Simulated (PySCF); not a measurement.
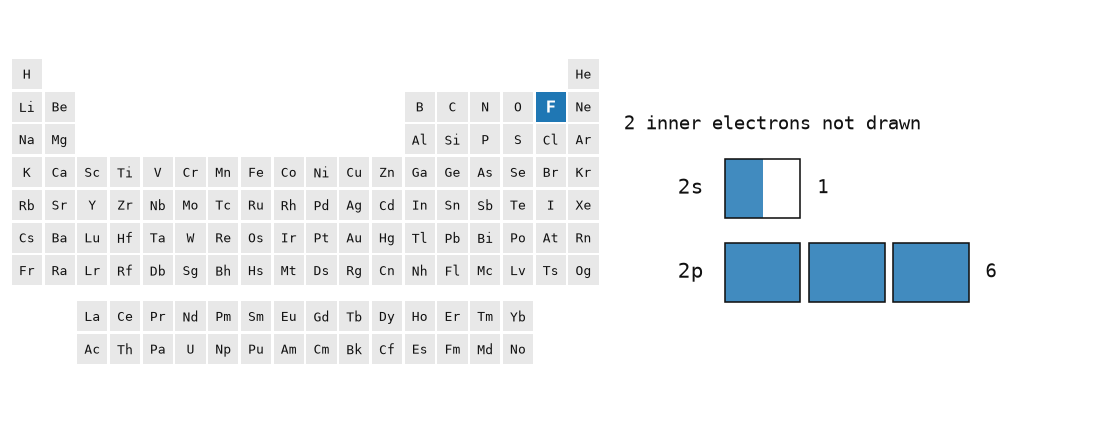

*Left, the place of fluorine in the periodic table; right, the outer shells of the nominal configuration: a box for each of the 2l + 1 orbitals, shaded by the share of the shell that is filled, with the electron count at the right.*

**Atomic calculation for F**

System: F, configuration 1s2 2s1 2p6, multiplicity 2.
Method: unrestricted HF, x2c-TZVPPall plus 1 even-tempered diffuse shell per l, spin-free X2C-1e, Gaussian nucleus (PySCF).

Input file:
```python
from pyscf import gto, scf, dft, mp, cc
import basis_set_exchange as bse
mol = gto.M(atom="F 0 0 0", charge=0, spin=1, symmetry="D2h",
            basis=gto.basis.parse(bse.get_basis("x2c-TZVPPall", elements=["F"], fmt="nwchem", augment_diffuse=1)),
            nucmod="G")
mf = scf.UHF(mol).sfx2c1e()
mf.irrep_nelec = {'Ag': (2, 1), 'B1u': (1, 1), 'B2u': (1, 1), 'B3u': (1, 1)}
mf.kernel()
```

The script is an equivalent of what the driver set up; the driver started from orbitals of its own, so the log can be shorter than this script's would be, and it computed the properties (radii, ⟨L²⟩, response) afterwards. It held the occupations shell by shell, which the script's counts by irreducible representation don't always enforce.

The program's output (extracts):
```
damping factor = 0
level_shift factor = 0
DIIS = <class 'pyscf.scf.diis.CDIIS'>
diis_start_cycle = 1
diis_space = 10
diis_damp = 0
SCF conv_tol = 1e-09
SCF conv_tol_grad = None
number electrons alpha = 5  beta = 4
cycle= 1 E= -98.6190677780495  delta_E= -1.81e-11  |g|= 2.7e-06  |ddm|= 5.75e-06
converged SCF energy = -98.6190677780495  <S^2> = 0.77533106  2S+1 = 2.0251726
```

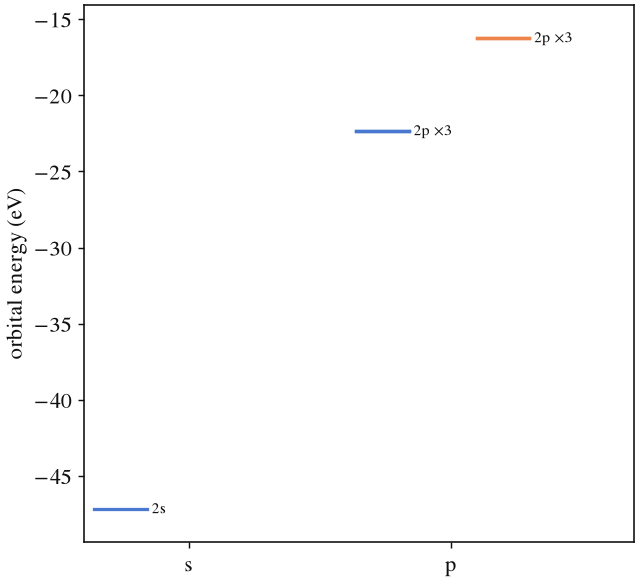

*Orbital energies of the mean field, from the top down to −47.2 eV, by angular momentum, α spin at the left of each column and β at the right; ×n counts the orbitals under one label. Empty levels that the record names by l alone aren't drawn.*

The highest filled orbital is 2p β at −16.3 eV, the lowest empty one s β at −21.8 eV.

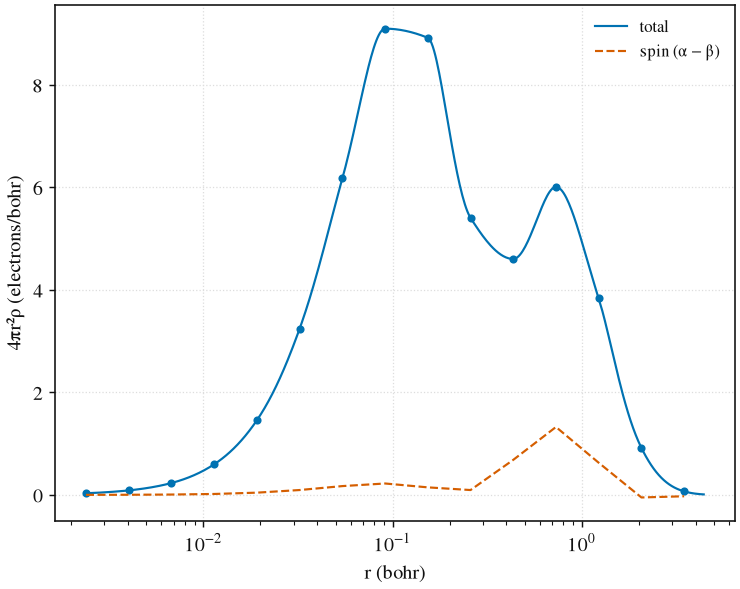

*Spherically averaged radial density 4πr²ρ of the mean field and its spin part; markers are the stored points, which are sparse, and the line is a monotone interpolation between them.*

The largest stored value is 9.10 electrons/bohr at r = 0.091 bohr. Root-mean-square radii of the shells: 1s 0.204, 2s 1.08, 2p 1.27 bohr.

Summary:

```
      quantity                      value
       outcome                  converged
  total energy         −98.619068 hartree
          ⟨S²⟩                      0.775
SCF iterations                          1
      hardware  1 CPU thread, shared host
```

Remarks:

The driver held the occupations shell by shell, and empty s levels lie below the filled 2p. This is not the ground configuration of the species.
